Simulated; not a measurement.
AlO: single-point calculation

System: AlO (P6₃mc, 4 atoms in the cell).
Method: DFT, PBE, plane waves, PAW, no spin polarisation.

The structure was made by swapping elements on the sites of another compound; it need not be a known phase.

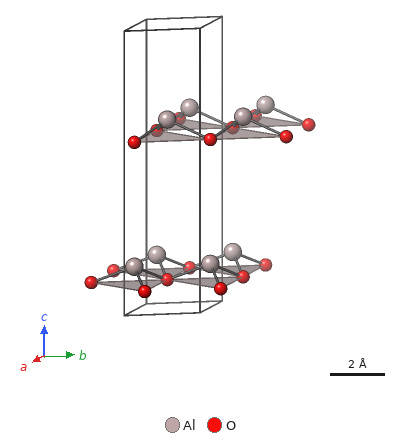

The input geometry (polyhedral view of the cell of the calculation, repeated 2 × 2 × 1, seen slightly off an axis; polyhedra are completed across the faces of the cell).

## Summary

| quantity | value |
| --- | --- |
| outcome | converged |
| space group (tolerance 0.01 Å) | P6₃mc (186) |
| electrons treated | 18 |
| free energy | −2212.0597 eV |
| Fermi energy | 3.185 eV |
| gap on the k-point mesh | none (metallic) |
| pressure | 0.01 GPa |
| largest force (length of the vector) | 0.001 eV/Å |
| hardware | 1 thread of Intel Xeon (Granite Rapids), 192 GiB of memory available, shared host |
| wall time | 8.3 s |
| peak memory | 0.53 GiB |

Settings chosen away from the usual ones: scf.occupations.method set to fermi_dirac (from gaussian); scf.occupations.width set to 0.025 (from 0.1).

## The input
```yaml
crystal:
  lattice:
    - [2.9367507661, 0.0, 0.0]
    - [-1.4683753831, 2.5433007681, 0.0]
    - [0.0, 0.0, 10.8449540222]
  atoms:
    - { symbol: Al, position: [0.6666666667, 0.3333333333, 0.196375936] }
    - { symbol: Al, position: [0.3333333333, 0.6666666667, 0.696375936] }
    - { symbol: O, position: [0.6666666667, 0.3333333333, 0.633624064] }
    - { symbol: O, position: [0.3333333333, 0.6666666667, 0.133624064] }
basis:
  ecutwfc: 420
kpoints:
  mp_grid: { grid: [18, 18, 8] }
hamiltonian:
  xc: pbe
scf:
  occupations: { method: fermi_dirac, width: 0.025 }
output:
  forces: true
  eigenvalues: true
  stress: true
```

Launched with:
```bash
dft run input.yaml --threads 1 --pin off --max-ram 2560MiB --backend cpu --events-out ev --progress --plain --runs-dir out
```

## What the program printed
```
Engine: dft, x86_64-unknown-linux-gnu
Pseudopotentials: kind: paw
Pseudopotential: Al, paw, valence charge 3, recommended cutoff 420 eV (normal), Al.paw
Pseudopotential: O, paw, valence charge 6, recommended cutoff 420 eV (normal), O.paw
Functional definition: PBE
  parameter kappa = 0.804
  parameter beta = 0.06672455060314922
  exchange = pbe_x(kappa = kappa, mu = beta*pi^2/3)
  correlation = pbe_c(beta = beta)
Crystal: 4 atoms, lattice volume = 81.001 Å³
Basis set: ecut = 420 eV, 1561 PW (Γ), exchange–correlation on 40×40×150 points (8 copies of the dense FFT grid, shifted against one another)
Bands: 13, of which v1, the nominal top of the filled ones, is band 9 counted from 1 (8 counted from 0)
Symmetry: 12 space group operations
Space group: P63mc (ITA 186), of the structure as read, at distance tolerance 4.3e-5 Å
k-points: 185 of 2592 (time reversal used)
Non-local potential: Al, projectors of the file, l = 0: 2, l = 1: 2, l = 2: 1
Non-local potential: O, projectors of the file, l = 0: 2, l = 1: 2, l = 2: 1
PAW form: soft (Blöchl's): semilocal exchange-correlation on the pseudo side does not see the compensation charge
PAW one-centre angular grid: Al, 110 points (default); XC on 64 Gauss nodes
PAW one-centre angular grid: O, 110 points (default); XC on 64 Gauss nodes
Initial density: superposition of atomic densities (neutral atoms: chi_scale 0, normalization atom), corrected by the library's trained network
Initial wavefunctions: pseudopotential atomic-orbital guess
Functional: x = pbe(κ = 0.804, μ = 0.2195149727645171), c = pbe(β = 0.06672455060314922)
SCF iter   1: F=—  HF=-2212.062265 eV  |F-HF|=—  |Δ(HF+E_count)|=         —  Δρ=3.90e-3  dr2=2.29e-2  ethr=1.77e-3  ⟨swp⟩=6.6  Hψ=17227  notcnv=0
preconditioner: auto → LDOS  [metal: Δε(μ)=0.052 eV  Ē_g=9.428 eV  σ=0.025 eV  W_gap=0.44  n_scr=6 (ndim 8)  ℏωp=15.4 eV  f_vac=0.209  D(μ)=0.61/eV (n_scr^D=4)  β→1.0]
SCF iter   2: F=—  HF=-2212.061881 eV  |F-HF|=—  |Δ(HF+E_count)|=   3.84e-4  Δρ=3.05e-3  dr2=6.48e-3  ethr=1.27e-4  ⟨swp⟩=2.7  Hψ=6097  notcnv=0  defer=50
SCF iter   3: F=—  HF=-2212.059889 eV  |F-HF|=—  |Δ(HF+E_count)|=   1.99e-3  Δρ=8.10e-4  dr2=4.23e-4  ethr=3.60e-5  ⟨swp⟩=2.1  Hψ=4370  notcnv=0  defer=50
SCF iter   4: F=—  HF=-2212.059878 eV  |F-HF|=—  |Δ(HF+E_count)|=   1.15e-5  Δρ=1.85e-4  dr2=3.91e-5  ethr=2.35e-6  ⟨swp⟩=2.0  Hψ=4050  notcnv=0  defer=50
SCF iter   5: F=—  HF=-2212.059747 eV  |F-HF|=—  |Δ(HF+E_count)|=   1.31e-4  Δρ=3.98e-5  dr2=1.59e-6  ethr=2.17e-7  ⟨swp⟩=2.0  Hψ=3655  notcnv=0  defer=50
SCF iter   6: F=-2212.059748 eV  HF=-2212.059748 eV  |F-HF|=4.75e-8  |Δ(HF+E_count)|=   9.59e-7  Δρ=8.20e-6  dr2=6.42e-8  ethr=5.56e-10  ⟨swp⟩=5.5  Hψ=12943  notcnv=0
SCF 1 converged in 6 iterations: F = -2212.059748 eV  dr2 = 6.42e-8
  greatest PAW one-centre occupation: 0.868 electrons in one spin orbital (limit 2), on the O atom at site 2 (counted from 0), in its partial waves of l = 0
SCF converged after 6 iterations
Free energy (F): -2212.059748 eV
Harris-Foulkes:  -2212.059748 eV  (|F-HF|=4.75e-8)
Internal energy: -2212.058417 eV  (E = F + TS)
E sigma→0 (E₀):  -2212.059082 eV
Entropy (-TS):   -0.001331 eV (-0.333 meV/atom)
Fermi energy:    3.184953 eV
--- Per-component energies (eV) ---
  E_band       = -108.000411
  E_kinetic    = 401.430061
  E_local      = -1443.210205  (includes V_loc(G=0)·N_el)
  E_nonlocal   = 115.449946
  E_hartree    = 571.843073
  E_xc         = -226.756682
  E_vxc        = -245.782664  (∫ρ·V_xc dr)
  E_paw        = -1251.541115  (= ΣΔE_a)
  E_vpaw       = -79.582286  (= ΣTr[D̂ρ^β])
  E_aug_tail   = 0.004992  (compensation charges beyond the density's cutoff)
  E_ewald      = -379.278487
  E_smearing   = -0.001331  (= −TS)
  E_closure    = 0.000000  (closes the sum)
  Σ components = -2212.059748   (vs F -2212.059748, Δ=0.00e0)
--- Forces (eV/Å), atoms counted from 1 ---
  atom   1  Al    -0.00000000     0.00000000    -0.00079401
  atom   2  Al     0.00000000    -0.00000000    -0.00079401
  atom   3  O     -0.00000000     0.00000000     0.00082444
  atom   4  O      0.00000000    -0.00000000     0.00082444
  max |Σ_I F_I| component: 6.09e-5 eV/Å
--- Stress (GPa, compression-positive) ---
       -0.011129      -0.000000       0.000000
       -0.000000      -0.011129       0.000000
        0.000000       0.000000       0.040815
  P = ⅓ Tr σ = 0.0062 GPa (0.062 kbar)
--- Band table (eV; the first three rows and the last of 185) ---
  k-point 0: bands = ["-18.2797", "-18.2783", "-4.1174", "-3.9752", "-2.1456", "-2.1456", "-2.1454", "-2.1454", "0.7607", "1.3779", "5.4650", "6.9435", "8.4814"]
  k-point 1: bands = ["-18.2797", "-18.2783", "-4.1124", "-3.9809", "-2.1456", "-2.1456", "-2.1452", "-2.1452", "0.7819", "1.3512", "5.5099", "6.8513", "8.5855"]
  k-point 2: bands = ["-18.2795", "-18.2785", "-4.0976", "-3.9971", "-2.1455", "-2.1455", "-2.1453", "-2.1453", "0.8430", "1.2772", "5.6386", "6.6291", "8.8440"]
  k-point 184: bands = ["-17.2206", "-17.2206", "-4.8042", "-4.8042", "-4.7977", "-4.7977", "-1.9969", "-1.9969", "5.4047", "5.4047", "5.5592", "5.5592", "8.6126"]
```

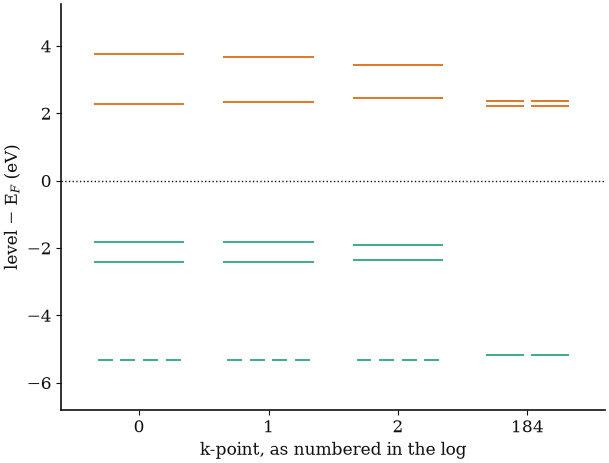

Kohn–Sham levels near the Fermi level (dotted) at the few k-points that the log prints; levels within 0.02 eV of each other stand side by side. The system is metallic on the full mesh.
